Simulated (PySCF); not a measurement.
C$_{3}$H$_{7}$F$_{2}$OSi (SMILES C[CH]O[SiH2]C(F)F) (doublet)

The calculation's input:

```
{"job": {"kind": "epr", "basis": "pcH-1"}, "charge": 0, "multiplicity": 2}
C     -2.434421     0.027303     0.055875
C     -1.421285    -0.341897    -0.949818
O     -0.107532    -0.291622    -0.678612
Si     0.782910     0.281093     0.544969
C      2.559302    -0.112857    -0.088248
F      3.071399     0.925970    -0.807323
F      3.404728    -0.271778     0.970669
H     -3.405019     0.151538    -0.415675
H     -2.149272     0.954314     0.554572
H     -2.529281    -0.738090     0.836077
H     -1.666863    -0.855145    -1.861847
H      0.668300     1.726827     0.734404
H      0.563224    -0.445234     1.795858
H      2.663133    -1.010896    -0.713067
```

Run with:

```sh
OMP_NUM_THREADS=1 python probes_run.py task.json out
```

Geometry: GFN2-xTB.

These are results of UKS B3LYP, pcH-1 on C F H O Si, non-relativistic, mean-field spin-orbit, GIAO in PySCF 2.14.0, density-fitted response routines, not measurements.

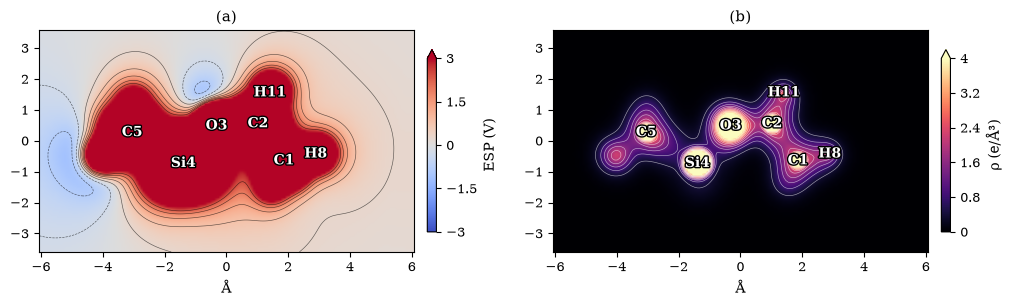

Figure 1. (a) electrostatic potential; (b) total electron density on the plane of atoms O3, Si4 and C5.

What do the fields say about this system?

The section cuts through C, O, Si and H sites. C–O (1.34 Å): ρ is about 2.3 e/Å³ halfway. C–C (1.47 Å): the density is about 1.8 e/Å³ at the midpoint. Si–O (1.62 Å): ρ at the midpoint is about 1.2 e/Å³. C–Si (1.93 Å): ρ is about 0.97 e/Å³ halfway. C–H (1.07 Å): ρ is about 2.1 e/Å³ halfway. In this plane, outside the dense part of the molecule, the potential is most negative (−1.1 V) near F7, which lies off the plane.

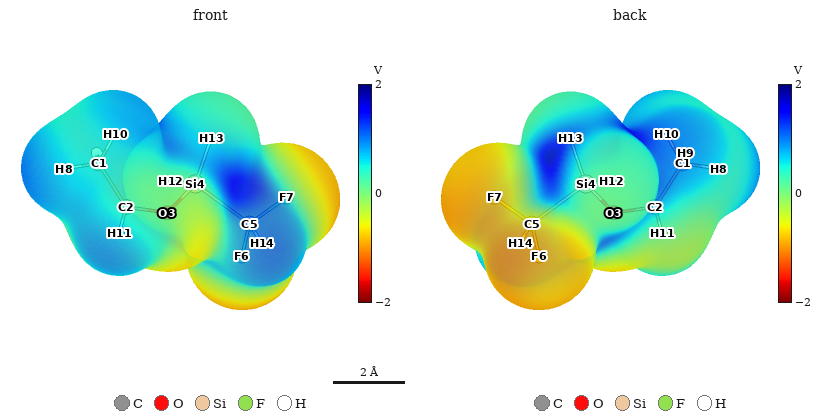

Figure 2. The electrostatic potential painted on the density surface at 0.002 e/bohr³, seen from the front and from behind; red is negative and blue positive.

Which sites attract a positive test charge, and which a negative one?

A positive charge is drawn to the negative regions and a negative charge to the positive ones. The most negative region (about −1.0 V, or −23 kcal/mol for a unit charge) lies over F6 and F7, the most positive (about +1.6 V, or +37 kcal/mol for a unit charge) over Si4.

Timing: the PySCF run behind this (14 atoms in its input) took 2.2 min of wall time on one thread of Intel Xeon at 2.5 GHz, with a peak memory of 0.9 GiB. The host was shared with other jobs.
